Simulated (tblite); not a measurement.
## C$_{7}$H$_{17}$BSi: frequency calculation

- system: C$_{7}$H$_{17}$BSi
- method: GFN2-xTB harmonic vibrations, gas phase (tblite 0.8.0)

It belongs to a series of runs on one base structure; here: H on C replaced by cPr.

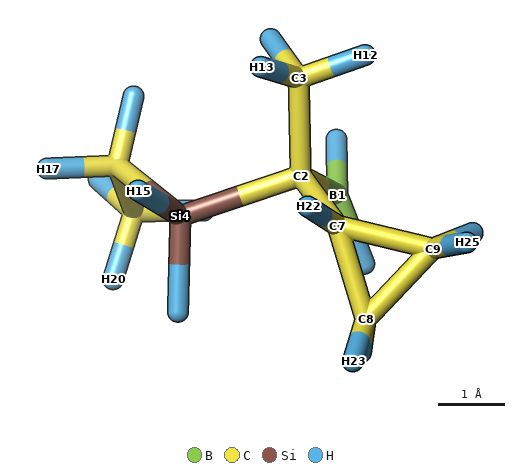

Fig. 1: The structure as given in the input (stick view, seen at a tilt; atoms are numbered from 1 in the order of the input). Bond lengths as drawn: B–C 1.55 Å, B–H 1.17 Å, C–C 1.50 to 1.54 Å, C–H 1.08 to 1.09 Å, C–Si 1.90 to 1.95 Å and H–Si 1.47 Å.

Input file:
```
{"job": {"kind": "ir", "xc": "GFN2-xTB", "basis": "xTB"}, "charge": 0, "multiplicity": 1}
B     -0.315607    -1.083922    -0.906710
C     -0.545027    -0.327759     0.424276
C     -0.442988    -1.204909     1.680606
Si     0.952737     0.917923     0.436069
C      2.661393     0.101623     0.234443
C      3.023197    -0.175949    -1.221440
C     -1.777588     0.545734     0.565912
C     -2.355022     1.335067    -0.568107
C     -3.085431     0.136038    -0.045224
H     -0.690597    -0.668210    -1.934771
H      0.282409    -2.092514    -0.900823
H     -1.313049    -1.857695     1.744174
H     -0.412300    -0.602997     2.589335
H      0.444947    -1.831333     1.653712
H      0.890083     1.573384     1.753920
H      0.774398     1.938968    -0.603688
H      3.420071     0.754072     0.667983
H      2.704464    -0.833070     0.795057
H      3.990121    -0.672000    -1.294708
H      3.074998     0.753058    -1.784621
H      2.274480    -0.812708    -1.687273
H     -1.845916     1.018901     1.541357
H     -2.757665     2.315027    -0.358308
H     -1.886372     1.260721    -1.535421
H     -3.997108     0.289410     0.513315
H     -3.089673    -0.754248    -0.656259
```

The first line tells a small driver script what to run in tblite; the rest is the geometry in Å.

Command:
```bash
OMP_NUM_THREADS=1 python <driver script> task.json out
```

The program's output:
```
mode    cm-1     km/mol
  1      36.2      0.08
  2      70.6      0.04
  3      83.3      0.06
  4     114.7      0.11
  5     156.2      0.37
  6     200.6      0.86
  7     219.7      0.05
  8     231.7      0.14
  9     257.9      0.79
 10     262.0      0.07
 11     283.6      2.29
 12     333.2      0.75
 13     365.6      0.86
 14     386.1      3.65
 15     439.1      7.69
 16     490.5     61.11
 17     602.2      5.14
 18     626.4     18.26
 19     674.7     52.79
 20     720.7     34.58
 21     758.6    254.08
 22     763.5     39.37
 23     783.3    215.77
 24     804.6      3.22
 25     828.3     24.01
 26     845.0    208.87
 27     864.6     23.33
 28     943.5     18.47
 29     979.7      6.86
 30     980.5     21.74
 31    1020.3      9.76
 32    1022.9      1.03
 33    1055.0      1.52
 34    1068.1      0.60
 35    1074.7      1.55
 36    1076.0     25.93
 37    1077.6      3.94
 38    1116.2      0.29
 39    1126.9      2.23
 40    1161.7      0.05
 41    1196.0     25.48
 42    1239.8      4.32
 43    1256.7     35.40
 44    1289.5      3.30
 45    1296.7     31.54
 46    1379.7      6.47
 47    1415.8      0.62
 48    1417.0      1.70
 49    1437.8      0.46
 50    1483.5      1.26
 51    1488.8      2.23
 52    1502.8      2.86
 53    1507.6      2.82
 54    1510.8      1.55
 55    1516.8      3.63
 56    2187.3    350.81
 57    2232.5    259.75
 58    2616.9    123.38
 59    2642.6    148.95
 60    2974.6     40.41
 61    2986.9     18.32
 62    2989.4     35.45
 63    2998.3     50.23
 64    3009.6     47.16
 65    3012.3     52.20
 66    3031.1     43.62
 67    3035.0     36.86
 68    3037.0     22.73
 69    3077.9     32.34
 70    3082.1     15.91
 71    3094.5     45.62
 72    3118.3     39.88
```

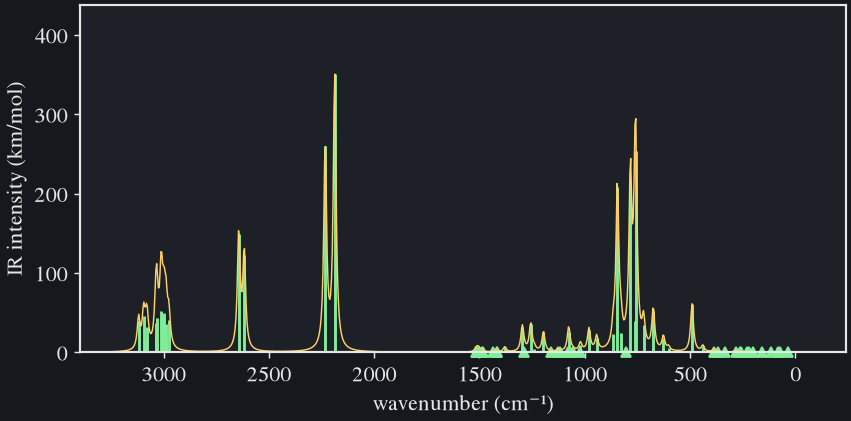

Fig. 2: Harmonic infrared spectrum, unscaled: sticks (degenerate modes added up, dark ones marked on the axis) with a Lorentzian envelope of 16 cm⁻¹ full width, scaled to the tallest stick. 72 modes from 36 to 3118 cm⁻¹, none imaginary. The strongest line is at 2187 cm⁻¹ (351 km/mol).

Key numbers:

| quantity | value |
| --- | --- |
| outcome | converged |
| total energy | −723.1488 eV |
| zero-point energy | 137.1990 kcal/mol |
| hardware | 1 CPU thread, shared host |
| wall time | 1.2 s |
| peak memory | 0.19 GiB |

Hardware used: one thread of Arm Neoverse V2. The machine was shared with other jobs.
